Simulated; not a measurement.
**Run report: Ga$_{46}$BiN$_{48}$, single-point calculation (part 1 of 3)**

- system: Ga$_{46}$BiN$_{48}$ (defect cell, 95 atoms in the cell)
- method: DFT, HSE06, PAW, plane waves (unnamed code)

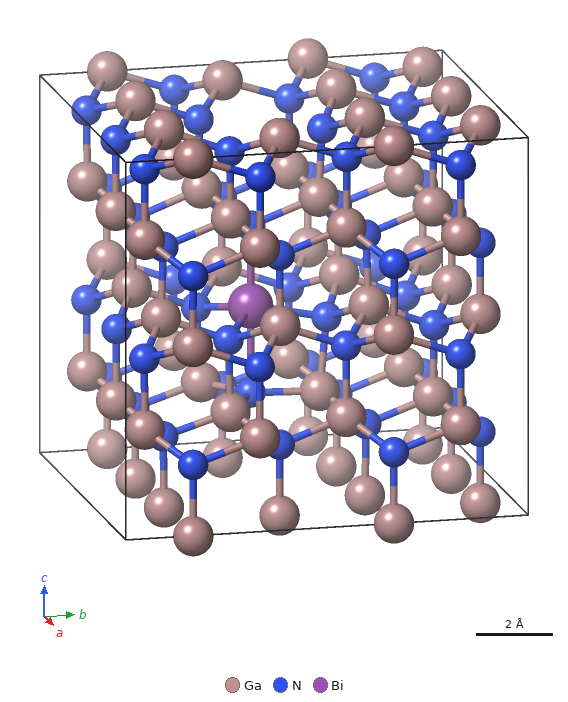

*The structure as given in the input (ball-and-stick view of the cell of the calculation, seen slightly off an axis). An atom can appear more than once, as a periodic image.*

Near neighbours in the periodic cell (some may lie outside the picture): Ga has 4 N at 1.87 to 2.03 Å; N has 4 Ga at 1.91 to 1.97 Å; N has 1 Bi at 2.12 to 2.38 Å and 3 Ga at 1.90 to 2.03 Å; N has 3 Ga at 1.87 to 1.89 Å; Bi has 5 N at 2.12 to 2.38 Å.

Results in brief

```json
{"quantity": "outcome", "value": "converged"}
{"quantity": "electrons treated", "value": "853"}
{"quantity": "free energy", "value": "−204906.4216 eV"}
{"quantity": "Fermi energy", "value": "10.123 eV"}
{"quantity": "net moment of the cell", "value": "1.00 μB"}
{"quantity": "largest force (length of the vector)", "value": "0.551 eV/Å"}
{"quantity": "hardware", "value": "1 × NVIDIA H100 80GB HBM3, 4 threads of AMD EPYC, 65 GiB of memory available, shared host"}
{"quantity": "wall time", "value": "3.2 min (CPU time 6.6 min)"}
{"quantity": "peak memory", "value": "4.6 GiB"}
```

Notes

Warnings of the run: the gap may close elsewhere in the zone; the state was not tested for a lower one. Spin–orbit coupling is left out, which matters for Bi. The k-point mesh is coarse for a cell of this size, so the results may not be converged.

Input
```yaml
crystal:
  lattice:
    - [9.548238, 0.000000, 0.000000]
    - [0.000000, 11.025355, 0.000000]
    - [0.000000, 0.000000, 10.371236]
  atoms:
    - { symbol: Ga, position: [0.165460, 0.082437, 0.248541] }
    - { symbol: Ga, position: [0.165723, 0.082902, 0.751616] }
    - { symbol: Ga, position: [0.000084, 0.333643, 0.247731] }
    - { symbol: Ga, position: [0.000114, 0.333356, 0.752372] }
    - { symbol: Ga, position: [0.499704, 0.082959, 0.248752] }
    - { symbol: Ga, position: [0.499776, 0.082139, 0.751003] }
    - { symbol: Ga, position: [0.328320, 0.330270, 0.240964] }
    - { symbol: Ga, position: [0.331135, 0.331845, 0.754270] }
    - { symbol: Ga, position: [0.167159, 0.583512, 0.248935] }
    - { symbol: Ga, position: [0.166352, 0.583724, 0.751039] }
    - { symbol: Ga, position: [0.999974, 0.832606, 0.249482] }
    - { symbol: Ga, position: [0.000007, 0.832991, 0.750544] }
    - { symbol: Ga, position: [0.834261, 0.082538, 0.248547] }
    - { symbol: Ga, position: [0.833918, 0.083084, 0.751512] }
    - { symbol: Ga, position: [0.671770, 0.330310, 0.241381] }
    - { symbol: Ga, position: [0.668736, 0.332075, 0.753323] }
    - { symbol: Ga, position: [0.500127, 0.588950, 0.240666] }
    - { symbol: Ga, position: [0.500213, 0.585949, 0.755145] }
    - { symbol: Ga, position: [0.332553, 0.834267, 0.248560] }
    - { symbol: Ga, position: [0.333003, 0.833656, 0.751555] }
    - { symbol: Ga, position: [0.833102, 0.583619, 0.248929] }
    - { symbol: Ga, position: [0.833936, 0.583820, 0.750996] }
    - { symbol: Ga, position: [0.667416, 0.834405, 0.248586] }
    - { symbol: Ga, position: [0.667006, 0.833760, 0.751476] }
    - { symbol: Ga, position: [0.999977, 0.166591, 0.500245] }
    - { symbol: Ga, position: [0.999749, 0.167708, 0.998956] }
    - { symbol: Ga, position: [0.329446, 0.158020, 0.502810] }
    - { symbol: Ga, position: [0.333111, 0.166637, 0.997445] }
    - { symbol: Ga, position: [0.159416, 0.417757, 0.502867] }
    - { symbol: Ga, position: [0.169786, 0.418001, 0.998145] }
    - { symbol: Ga, position: [0.000194, 0.666199, 0.500026] }
    - { symbol: Ga, position: [0.000329, 0.666324, 0.000043] }
    - { symbol: Ga, position: [0.670457, 0.157985, 0.502714] }
    - { symbol: Ga, position: [0.665291, 0.166442, 0.997887] }
    - { symbol: Ga, position: [0.327588, 0.673988, 0.502830] }
    - { symbol: Ga, position: [0.334955, 0.665210, 0.997326] }
    - { symbol: Ga, position: [0.164267, 0.916337, 0.500491] }
    - { symbol: Ga, position: [0.165498, 0.916056, 0.999699] }
    - { symbol: Ga, position: [0.840862, 0.417842, 0.502856] }
    - { symbol: Ga, position: [0.831158, 0.418224, 0.998294] }
    - { symbol: Ga, position: [0.672772, 0.673967, 0.502771] }
    - { symbol: Ga, position: [0.665804, 0.665614, 0.997424] }
    - { symbol: Ga, position: [0.500016, 0.916675, 0.499998] }
    - { symbol: Ga, position: [0.499829, 0.915467, 0.999323] }
    - { symbol: Ga, position: [0.835845, 0.916303, 0.500489] }
    - { symbol: Ga, position: [0.834402, 0.916344, 0.999703] }
    - { symbol: N, position: [0.999872, 0.167139, 0.187749] }
    - { symbol: N, position: [0.999919, 0.167165, 0.688055] }
    - { symbol: N, position: [0.332775, 0.164166, 0.186495] }
    - { symbol: N, position: [0.333326, 0.164908, 0.688422] }
    - { symbol: N, position: [0.165529, 0.417843, 0.186666] }
    - { symbol: N, position: [0.165994, 0.417448, 0.688315] }
    - { symbol: N, position: [0.000162, 0.666193, 0.188614] }
    - { symbol: N, position: [0.000198, 0.666667, 0.687511] }
    - { symbol: N, position: [0.666830, 0.164303, 0.186599] }
    - { symbol: N, position: [0.666428, 0.165020, 0.688401] }
    - { symbol: N, position: [0.500054, 0.416840, 0.247299], spin: 0.111 }
    - { symbol: N, position: [0.500056, 0.416751, 0.689855], spin: 0.111 }
    - { symbol: N, position: [0.331531, 0.668113, 0.186506] }
    - { symbol: N, position: [0.332189, 0.667140, 0.688298] }
    - { symbol: N, position: [0.165624, 0.916253, 0.187967] }
    - { symbol: N, position: [0.166230, 0.916525, 0.688085] }
    - { symbol: N, position: [0.834601, 0.417837, 0.186682] }
    - { symbol: N, position: [0.834298, 0.417504, 0.688360] }
    - { symbol: N, position: [0.668807, 0.668277, 0.186557] }
    - { symbol: N, position: [0.668243, 0.667255, 0.688240] }
    - { symbol: N, position: [0.500011, 0.916381, 0.188147] }
    - { symbol: N, position: [0.500048, 0.915798, 0.687734] }
    - { symbol: N, position: [0.834431, 0.916410, 0.187904] }
    - { symbol: N, position: [0.833876, 0.916652, 0.688120] }
    - { symbol: N, position: [0.163454, 0.081024, 0.436975] }
    - { symbol: N, position: [0.164085, 0.081117, 0.938673] }
    - { symbol: N, position: [0.999958, 0.332452, 0.436227] }
    - { symbol: N, position: [0.000110, 0.334365, 0.939015] }
    - { symbol: N, position: [0.499869, 0.083903, 0.437664] }
    - { symbol: N, position: [0.499449, 0.081703, 0.938133] }
    - { symbol: N, position: [0.312392, 0.321673, 0.435710], spin: 0.111 }
    - { symbol: N, position: [0.319890, 0.326121, 0.934699], spin: 0.111 }
    - { symbol: N, position: [0.167786, 0.582900, 0.437829] }
    - { symbol: N, position: [0.166042, 0.584288, 0.938013] }
    - { symbol: N, position: [0.999925, 0.831428, 0.437719] }
    - { symbol: N, position: [0.999810, 0.832137, 0.938161] }
    - { symbol: N, position: [0.836246, 0.080971, 0.436960] }
    - { symbol: N, position: [0.834398, 0.082119, 0.938613] }
    - { symbol: N, position: [0.687569, 0.321740, 0.435904], spin: 0.111 }
    - { symbol: N, position: [0.681245, 0.325963, 0.934150], spin: 0.111 }
    - { symbol: N, position: [0.500099, 0.605553, 0.435639], spin: 0.111 }
    - { symbol: N, position: [0.500657, 0.594818, 0.935277], spin: 0.111 }
    - { symbol: N, position: [0.331690, 0.837018, 0.437098] }
    - { symbol: N, position: [0.331742, 0.834636, 0.938647] }
    - { symbol: N, position: [0.832412, 0.582916, 0.437787] }
    - { symbol: N, position: [0.834425, 0.584347, 0.938051] }
    - { symbol: N, position: [0.668190, 0.837015, 0.437091] }
    - { symbol: N, position: [0.668206, 0.835131, 0.938567] }
    - { symbol: Bi, position: [0.500004, 0.416870, 0.477097], spin: 0.111 }
  symmetry: { detect: false }
kpoints:
  mp_grid: { grid: [1, 1, 1], shift: [0.25, 0.25, 0.25] }
hamiltonian:
  xc: hse06
magnetization:
  spin_polarized: true
scf:
  occupations: { method: fermi_dirac, width: 0.01 }
output:
  forces: true
  eigenvalues: true
  populations: true
  eigenstates: { kpoints: [[0.25, 0.25, 0.25]], e_range: [-6.0, 6.0], localisation: true }
  write_density: true
  write_potential: true
  elf: true
  volumetric_format: npy
```

Launch command:
```bash
dft run in.yaml --threads 4 --pin off --max-ram 61750MiB --runs-dir r --events-out ev --progress --plain --backend cuda --devices 0, --max-vram 37GiB
```

The program's output
```
Pseudopotentials: kind: paw
Functional definition: HSE06
  parameter a = 0.25
  parameter omega = 0.11/bohr
  exchange = pbe_x - a*pbe_x_sr(omega) + a*exact_x_sr(omega)
  correlation = pbe_c
Crystal: 95 atoms, lattice volume = 1091.808 Å³
Basis set: ecut = 420 eV, 21341 PW (Γ), exchange–correlation on 128×150×144 points (8 copies of the dense FFT grid, shifted against one another)
Bands: 522, of which v1, the nominal top of the filled ones, is band 427 counted from 1 (426 counted from 0)
Symmetry: 1 space group operations
k-points: 1
Non-local potential: Ga, projectors of the file, l = 0: 2, l = 1: 2, l = 2: 3, l = 3: 1
Non-local potential: N, projectors of the file, l = 0: 2, l = 1: 2, l = 2: 1
Non-local potential: Bi, projectors of the file, l = 0: 2, l = 1: 2, l = 2: 2, l = 3: 2
PAW form: soft (Blöchl's): semilocal exchange-correlation on the pseudo side does not see the compensation charge
PAW frozen core: Ga, regenerated for the run's functional, and the local potential with it (the file was generated under x = pbe(κ = 0.804, μ = 0.2195149727645171), c = pbe(β = 0.06672455060314922))
PAW frozen core: N, regenerated for the run's functional, and the local potential with it (the file was generated under x = pbe(κ = 0.804, μ = 0.2195149727645171), c = pbe(β = 0.06672455060314922))
PAW frozen core: Bi, regenerated for the run's functional, and the local potential with it (the file was generated under x = pbe(κ = 0.804, μ = 0.2195149727645171), c = pbe(β = 0.06672455060314922))
PAW one-centre angular grid: Ga, 590 points (default); XC on 64 Gauss nodes
PAW one-centre angular grid: N, 110 points (default); XC on 64 Gauss nodes
PAW one-centre angular grid: Bi, 590 points (default); XC on 64 Gauss nodes
Initial density: superposition of atomic densities (chi_scale 0.1, normalization cell, long waves kept (reshape's long-wave potential 0.17 eV rms))
Starting moments: Σ|m| = 0.999 μB on 9 of 95 sites
Initial wavefunctions: pseudopotential atomic-orbital guess
Functional: x = pbe(κ = 0.804, μ = 0.2195149727645171), c = pbe(β = 0.06672455060314922), warm-up for x = pbe(κ = 0.804, μ = 0.2195149727645171) + 0.25 (exact − pbe) at short range (hse, ω = 0.20786987370883472 Å⁻¹), c = pbe(β = 0.06672455060314922); HSE06 as pw.x's `hse` composes it (authors' and Libxc's form: `xc: wpbeh`)
iter 1 solved again at ethr=1.45e-2 eV; its pass at ethr=1.00e-1 eV (dr2=1.24e2 eV) is discarded
SCF iter   1: F=—  HF=-204914.173707 eV  |F-HF|=—  |Δ(HF+E_count)|=         —  Δρ=5.35e-2 (↑5.35e-2 ↓5.33e-2)  dr2=1.24e2  dr2_m=2.14e-1  M=0.992 μB ∫|m|=1.131 μB  β_m=0.30  ethr=1.45e-2  ⟨swp⟩=3.0  Hψ=5113  notcnv=0
preconditioner: auto → none  [insulator: Δε(μ)=0.111 eV  Ē_g=16.944 eV  σ=0.010 eV  W_gap=0.99  n_scr=330 (ndim 8)  ℏωp=32.8 eV  f_vac=0.004  D(μ)=0.77/eV (n_scr^D=0)]
SCF iter   2: F=—  HF=-204882.358650 eV  |F-HF|=—  |Δ(HF+E_count)|=    3.18e1  Δρ=2.60e-2 (↑2.35e-2 ↓2.60e-2)  dr2=1.70e1  dr2_m=2.84e-1  M=0.996 μB ∫|m|=1.148 μB  β_m=0.30  ethr=1.45e-2  ⟨swp⟩=4.0  Hψ=2572  notcnv=0
SCF iter   3: F=—  HF=-204882.347353 eV  |F-HF|=—  |Δ(HF+E_count)|=   1.13e-2  Δρ=1.96e-2 (↑1.58e-2 ↓1.96e-2)  dr2=1.26e1  dr2_m=1.79e-1  M=1.000 μB ∫|m|=1.131 μB  β_m=0.30  ethr=1.99e-3  ⟨swp⟩=17.5  Hψ=2863  notcnv=0
SCF iter   4: F=—  HF=-204880.526416 eV  |F-HF|=—  |Δ(HF+E_count)|=    1.82e0  Δρ=1.29e-2 (↑1.07e-2 ↓1.29e-2)  dr2=3.35e0  dr2_m=1.32e-1  M=1.000 μB ∫|m|=1.128 μB  β_m=0.30  ethr=1.48e-3  ⟨swp⟩=7.0  Hψ=2505  notcnv=0
SCF iter   5: F=—  HF=-204880.856092 eV  |F-HF|=—  |Δ(HF+E_count)|=   3.30e-1  Δρ=1.10e-2 (↑7.44e-3 ↓1.10e-2)  dr2=3.84e0  dr2_m=1.02e-1  M=1.000 μB ∫|m|=1.162 μB  β_m=0.30  ethr=3.93e-4  ⟨swp⟩=12.0  Hψ=2605  notcnv=0  defer=4
SCF iter   6: F=—  HF=-204880.587251 eV  |F-HF|=—  |Δ(HF+E_count)|=   2.69e-1  Δρ=9.51e-3 (↑3.00e-3 ↓9.51e-3)  dr2=3.06e0  dr2_m=1.42e-1  M=1.000 μB ∫|m|=1.154 μB  β_m=0.30  ethr=3.93e-4  ⟨swp⟩=9.0  Hψ=2201  notcnv=0
SCF iter   7: F=—  HF=-204880.496890 eV  |F-HF|=—  |Δ(HF+E_count)|=   9.04e-2  Δρ=6.97e-3 (↑1.38e-3 ↓6.97e-3)  dr2=1.20e0  dr2_m=1.12e-1  M=1.000 μB ∫|m|=1.144 μB  β_m=0.30  ethr=3.59e-4  ⟨swp⟩=5.5  Hψ=2377  notcnv=0
SCF iter   8: F=—  HF=-204880.390252 eV  |F-HF|=—  |Δ(HF+E_count)|=   1.07e-1  Δρ=4.29e-3 (↑8.97e-4 ↓4.29e-3)  dr2=4.33e-1  dr2_m=4.32e-2  M=1.000 μB ∫|m|=1.135 μB  β_m=0.30  ethr=1.41e-4  ⟨swp⟩=10.5  Hψ=2224  notcnv=0
iter 9 solved again at ethr=3.01e-6 eV; its pass at ethr=5.08e-5 eV (dr2=2.57e-2 eV) is discarded
SCF iter   9: F=—  HF=-204880.358994 eV  |F-HF|=—  |Δ(HF+E_count)|=   3.13e-2  Δρ=9.65e-4 (↑7.28e-4 ↓9.65e-4)  dr2=2.65e-2  dr2_m=3.41e-3  M=1.000 μB ∫|m|=1.133 μB  β_m=0.30  ethr=3.01e-6  ⟨swp⟩=8.5  Hψ=4961  notcnv=0  defer=53
SCF iter  10: F=—  HF=-204880.361633 eV  |F-HF|=—  |Δ(HF+E_count)|=   2.64e-3  Δρ=1.69e-3 (↑4.46e-4 ↓1.69e-3)  dr2=5.29e-2  dr2_m=8.80e-3  M=1.000 μB ∫|m|=1.135 μB  β_m=0.30  ethr=3.01e-6  ⟨swp⟩=8.0  Hψ=2480  notcnv=0  defer=4
SCF iter  11: F=—  HF=-204880.360924 eV  |F-HF|=—  |Δ(HF+E_count)|=   7.09e-4  Δρ=9.63e-4 (↑3.55e-4 ↓9.63e-4)  dr2=1.89e-2  dr2_m=2.89e-3  M=1.000 μB ∫|m|=1.139 μB  β_m=0.30  ethr=3.01e-6  ⟨swp⟩=7.0  Hψ=2261  notcnv=0  defer=4
SCF iter  12: F=—  HF=-204880.360211 eV  |F-HF|=—  |Δ(HF+E_count)|=   7.13e-4  Δρ=2.95e-4 (↑2.50e-4 ↓2.95e-4)  dr2=4.17e-4  dr2_m=6.88e-4  M=1.000 μB ∫|m|=1.143 μB  β_m=0.30  ethr=2.21e-6  ⟨swp⟩=6.5  Hψ=2052  notcnv=0  defer=3
Mixer restart at iter 12: flushing history
spin-set hold released at iteration 12 (site moments contracting): the magnetisation degrees of freedom join the quasi-Newton model from the next iteration; the mixer history was flushed
SCF iter  13: F=—  HF=-204880.360683 eV  |F-HF|=—  |Δ(HF+E_count)|=   4.72e-4  Δρ=4.70e-4 (↑2.05e-4 ↓4.70e-4)  dr2=4.05e-3  dr2_m=8.48e-4  M=1.000 μB ∫|m|=1.145 μB  β_m=0.30  ethr=4.89e-8  ⟨swp⟩=6.5  Hψ=2435  notcnv=0  defer=7
SCF iter  14: F=—  HF=-204880.360790 eV  |F-HF|=—  |Δ(HF+E_count)|=   1.07e-4  Δρ=4.20e-4 (↑2.02e-4 ↓4.20e-4)  dr2=4.72e-3  dr2_m=5.59e-4  M=1.000 μB ∫|m|=1.148 μB  β_m=0.16  ethr=4.89e-8  ⟨swp⟩=8.0  Hψ=2243  notcnv=0  defer=4
SCF iter  15: F=—  HF=-204880.360745 eV  |F-HF|=—  |Δ(HF+E_count)|=   4.51e-5  Δρ=1.45e-4 (↑1.06e-4 ↓1.45e-4)  dr2=1.43e-4  dr2_m=1.44e-4  M=1.000 μB ∫|m|=1.151 μB  β_m=0.18  ethr=4.89e-8  ⟨swp⟩=6.0  Hψ=2122  notcnv=0  defer=3
SCF iter  16: F=—  HF=-204880.360866 eV  |F-HF|=—  |Δ(HF+E_count)|=   1.20e-4  Δρ=8.66e-5 (↑3.92e-5 ↓8.66e-5)  dr2=2.08e-4  dr2_m=2.02e-5  M=1.000 μB ∫|m|=1.157 μB  β_m=0.14  ethr=1.68e-8  ⟨swp⟩=7.5  Hψ=2226  notcnv=0  defer=3
SCF iter  17: F=—  HF=-204880.360857 eV  |F-HF|=—  |Δ(HF+E_count)|=   8.50e-6  Δρ=3.94e-5 (↑2.67e-5 ↓3.94e-5)  dr2=1.90e-5  dr2_m=7.72e-6  M=1.000 μB ∫|m|=1.158 μB  β_m=0.26  ethr=1.68e-8  ⟨swp⟩=5.0  Hψ=1915  notcnv=0  defer=3
SCF iter  18: F=—  HF=-204880.360858 eV  |F-HF|=—  |Δ(HF+E_count)|=   1.06e-6  Δρ=2.65e-5 (↑1.50e-5 ↓2.65e-5)  dr2=6.92e-6  dr2_m=3.31e-6  M=1.000 μB ∫|m|=1.159 μB  β_m=0.31  ethr=2.22e-9  ⟨swp⟩=5.5  Hψ=2028  notcnv=0  defer=2
Initial density: handed on by an earlier stage of this run
Starting moments: Σ|m| = 0.999 μB on 9 of 95 sites; this step starts from the density that it was given
Initial wavefunctions: those handed on with the density
Functional: x = pbe(κ = 0.804, μ = 0.2195149727645171) + 0.25 (exact − pbe) at short range (hse, ω = 0.20786987370883472 Å⁻¹), c = pbe(β = 0.06672455060314922); HSE06 as pw.x's `hse` composes it (authors' and Libxc's form: `xc: wpbeh`)
Exchange kernel: α = 0.2500, screened, ω = 0.2079 Å⁻¹, Wigner–Seitz truncation, v(0) = 917.3980 eV·Å³, q-mesh 1×1×1, nearest image of the exchange supercell L = 9.55 Å, pair-density grid 48×54×50, without the augmentation charges, whose exchange is taken in its separable form (sized by the pseudopotential files, 64×75×72 at the most), smooth part of the exchange summed in real space on grids 64×78
Frozen-core exchange: fock
preconditioner: auto → none  [insulator: Δε(μ)=0.662 eV  Ē_g=19.723 eV  σ=0.010 eV  W_gap=1.00  n_scr=330 (ndim 8)  ℏωp=32.8 eV  f_vac=0.017  D(μ)=0.00/eV (n_scr^D=0)]
hybrid outer 1: dexx = +5.464e-1 eV, tail = 1.52e-3 eV
preconditioner: auto → none  [insulator: Δε(μ)=0.737 eV  Ē_g=19.553 eV  σ=0.010 eV  W_gap=1.00  n_scr=330 (ndim 8)  ℏωp=32.8 eV  f_vac=0.019  D(μ)=0.00/eV (n_scr^D=0)]
SCF iter  12: F=—  HF=-204906.421582 eV  |F-HF|=—  |Δ(HF+E_count)|=  3.20e-10  Δρ=2.62e-7 (↑2.04e-7 ↓2.62e-7)  dr2=4.73e-10  dr2_m=4.88e-10  M=1.000 μB ∫|m|=1.268 μB  β_m=0.68  ethr=2.27e-12 (applied; sched 1.48e-12)  ⟨swp⟩=7.0  Hψ=2199  notcnv=0  defer=8
SCF iter  13: F=—  HF=-204906.421582 eV  |F-HF|=—  |Δ(HF+E_count)|=  8.15e-10  Δρ=2.54e-7 (↑1.23e-7 ↓2.54e-7)  dr2=2.47e-9  dr2_m=1.81e-10  M=1.000 μB ∫|m|=1.268 μB  β_m=0.68  ethr=2.30e-12 (applied; sched 1.00e-12)  ⟨swp⟩=13.0  Hψ=1935  notcnv=0
SCF iter  14: F=-204906.421582 eV  HF=-204906.421582 eV  |F-HF|=2.33e-10  |Δ(HF+E_count)|=  5.82e-11  Δρ=9.05e-8 (↑7.84e-8 ↓9.05e-8)  dr2=2.33e-10  dr2_m=4.42e-11  M=1.000 μB ∫|m|=1.268 μB  ethr=2.30e-12 (applied; sched 1.00e-12)  ⟨swp⟩=12.0  Hψ=1933  notcnv=0
SCF 3 converged in 14 iterations: F = -204906.421582 eV  dr2 = 2.33e-10
  Residual-converged pass: ⟨swp⟩=3.0  Hψ=2144  notcnv=0  max |occ|·‖R‖ = 2.2e-7 eV (tolerance 2.7e-7 eV)  dr2=2.32e-10  dr2_m=4.76e-11  dr2_onsite=2.82e-11  max |Δocc| = 4.1e-26
  greatest PAW one-centre occupation: 0.996 electrons in one spin orbital (limit 2), on the Ga atom at site 17 (counted from 0), in its partial waves of l = 2
hybrid outer 2: dexx = +1.826e-4 eV, tail = 1.61e-6 eV, Δε = 1.94e-2 eV (about 1.59e-3 eV left of the loop's levels), ΔF = 3.06e-2 eV/Å (tail 3.87e-3)
```
